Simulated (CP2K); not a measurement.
# CH2I2 (diiodomethane): GFN1-xTB

Aim: the vertical ionisation energy of CH2I2 (diiodomethane) at GFN1-xTB, from 2 runs. 

Program for the calculation: CP2K 2026.2.

5 further runs of the same task are left out: 3 that didn't finish, 2 set aside as unsound or not needed.

**1. The molecule**

The species is CH2I2 (5 atoms), meant as a singlet with charge 0. SMILES: `ICI`. The shape is that of a PBE0-D4/def2-TZVP optimisation.

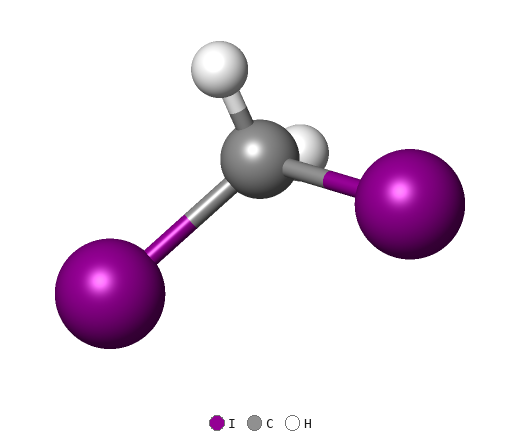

The structure, seen from a chosen angle (iodine purple, carbon grey, hydrogen white).

**2. The energy at GFN1-xTB**

Contents of molecule.xyz:

```xyz
5

I     -0.649400    -0.998600     1.624400
C     -0.133200     0.090700    -0.122200
I      1.923900     0.045000    -0.642100
H     -0.403500     1.126400     0.047700
H     -0.688000    -0.337100    -0.949100
```

Contents of run.inp:

```
&GLOBAL
   PROJECT run
   RUN_TYPE ENERGY
   PRINT_LEVEL MEDIUM
&END GLOBAL

&FORCE_EVAL
   METHOD QUICKSTEP
   &DFT
      CHARGE 0
      MULTIPLICITY 1
      &QS
         METHOD XTB
         EPS_DEFAULT 1.0E-10
         &XTB
            GFN_TYPE 1
            CHECK_ATOMIC_CHARGES F
         &END XTB
      &END QS
      &POISSON
         PERIODIC NONE
         POISSON_SOLVER ANALYTIC
      &END POISSON
      ! self-consistent field
      &SCF
         SCF_GUESS ATOMIC
         EPS_SCF 1.0E-07
         MAX_SCF 100
         &DIAGONALIZATION
            ALGORITHM STANDARD
         &END DIAGONALIZATION
         &MIXING
            METHOD BROYDEN_MIXING
            ALPHA 0.2
            NBUFFER 8
         &END MIXING
      &END SCF
      &PRINT
         &MOMENTS
            PERIODIC F
            REFERENCE COM
            MAX_MOMENT 1
         &END MOMENTS
         &MO ON
            ENERGIES T
            OCCUPATION_NUMBERS T
            NDIGITS 6
            &EACH
               QS_SCF 0
            &END EACH
            ADD_LAST NUMERIC
         &END MO
         &HIRSHFELD OFF
         &END HIRSHFELD
      &END PRINT
   &END DFT
   ! atoms, cell and kinds
   &SUBSYS
      ! vacuum box
      &CELL
         ABC [angstrom] 14.6 14.1 14.6
         PERIODIC NONE
      &END CELL
      &TOPOLOGY
         COORD_FILE_NAME molecule.xyz
         COORD_FILE_FORMAT XYZ
         &CENTER_COORDINATES
         &END CENTER_COORDINATES
      &END TOPOLOGY
   &END SUBSYS
&END FORCE_EVAL
```

The run is started by

```
$ OMP_NUM_THREADS=1 cp2k.psmp -i run.inp > run.out 2>&1
```

The program printed:

```text
CP2K| version string:                                       CP2K version 2026.2
[...]
 GLOBAL| Method name                                                        CP2K
[...]
 GLOBAL| Run type                                                         ENERGY
[...]
                             - Atoms:                                          5
[...]
                             - Spherical basis functions:                     26
[...]
 Number of electrons:                                                         20
[...]
     1 NoMix/Diag. 0.20E+00    0.0     0.27790112       -11.0574159716 -1.11E+01
[...]
    16 Broy./Diag. 0.20E+00    0.0     0.00000002       -11.0651130046 -3.75E-08
  *** SCF run converged in    16 steps ***
[...]
 TB_DIPOLE| Moment [Debye]         -0.30578253       0.22515262      -0.24331394
 TB_DIPOLE| Derivative [a.u.]       0.00000000       0.00000000       0.00000000
[...]
 ENERGY| Total FORCE_EVAL ( QS ) energy [hartree]            -11.065113004572655
[...]
```

Run time: 0.34 s. Hardware: 1 thread of Arm Neoverse V1, shared host.

**3. The doublet cation, same level**

molecule.xyz is that of step 2.

Contents of mol.inp:

```
&GLOBAL
 PROJECT mol
 RUN_TYPE ENERGY
 PRINT_LEVEL MEDIUM
&END GLOBAL
&FORCE_EVAL
 METHOD QS
 &DFT
  CHARGE 1
  MULTIPLICITY 2
  UNRESTRICTED_KOHN_SHAM T
  # Quickstep
  &QS
   METHOD XTB
   EPS_DEFAULT 1.0E-10
   &XTB
    GFN_TYPE 1
    CHECK_ATOMIC_CHARGES F
   &END XTB
  &END QS
  &POISSON
   PERIODIC NONE
   POISSON_SOLVER ANALYTIC
  &END POISSON
  # SCF settings
  &SCF
   SCF_GUESS ATOMIC
   EPS_SCF 1.0E-07
   MAX_SCF 40
   &OT
    MINIMIZER CG
    PRECONDITIONER FULL_SINGLE_INVERSE
   &END OT
   &OUTER_SCF
    EPS_SCF 1.0E-07
    MAX_SCF 10
   &END OUTER_SCF
  &END SCF
  # extra output
  &PRINT
   &MOMENTS
    PERIODIC F
    REFERENCE COM
    MAX_MOMENT 1
   &END MOMENTS
   &MO_CUBES
    NLUMO 3
    NHOMO -1
    WRITE_CUBE F
   &END MO_CUBES
   &HIRSHFELD OFF
   &END HIRSHFELD
  &END PRINT
 &END DFT
 # atoms, cell and kinds
 &SUBSYS
  # box in angstrom
  &CELL
   ABC 14.6 14.1 14.6
   PERIODIC NONE
  &END CELL
  &TOPOLOGY
   COORD_FILE_NAME molecule.xyz
   COORD_FILE_FORMAT XYZ
   &CENTER_COORDINATES
   &END CENTER_COORDINATES
  &END TOPOLOGY
 &END SUBSYS
&END FORCE_EVAL
```

The run is started by

```
$ OMP_NUM_THREADS=1 cp2k.psmp mol.inp > mol.out
```

The program printed:

```text
CP2K| version string:                                       CP2K version 2026.2
[...]
 GLOBAL| Method name                                                        CP2K
[...]
 GLOBAL| Run type                                                         ENERGY
[...]
                             - Atoms:                                          5
[...]
                             - Spherical basis functions:                     26
[...]
 Number of electrons:                                                         10
[...]
     1 OT CG       0.80E-01    0.0     0.00879208       -10.5152828689 -1.05E+01
[...]
    14 OT CG       0.26E+00    0.0     0.00000006       -10.5207182659 -1.45E-12
  *** SCF run converged in    14 steps ***
[...]
 TB_DIPOLE| Moment [Debye]         -1.27931848       0.94232862      -1.01843858
 TB_DIPOLE| Derivative [a.u.]       0.00000000       0.00000000       0.00000000
[...]
 ENERGY| Total FORCE_EVAL ( QS ) energy [hartree]            -10.520718265853265
[...]
```

It took 0.6 s on 1 thread of Arm Neoverse V1, shared host.

**4. Summary of results**

Level: GFN1-xTB.

| quantity | value |
| --- | --- |
| singlet CH2I2: total energy | -11.06511 Eh |
| singlet CH2I2: dipole moment (from atomic charges alone) | 0.45 D |
| singlet CH2I2: HOMO energy | -10.91 eV |
| singlet CH2I2: dispersion energy | -4.84 kJ/mol |
| doublet cation: total energy | -10.52072 Eh |
| doublet cation: HOMO energy (highest over α and β) | -18.62 eV |
| doublet cation: dispersion energy | -4.84 kJ/mol |
| vertical ionisation energy (to the doublet cation) | 14.814 eV |

What this shows: Removing an electron at fixed nuclei costs 14.81 eV (342 kcal/mol). No empirical shift is applied, and without it xTB methods put this difference several eV too high. The dipole (singlet CH2I2) comes from point charges on the atoms alone, without atomic dipoles, so it is partial.
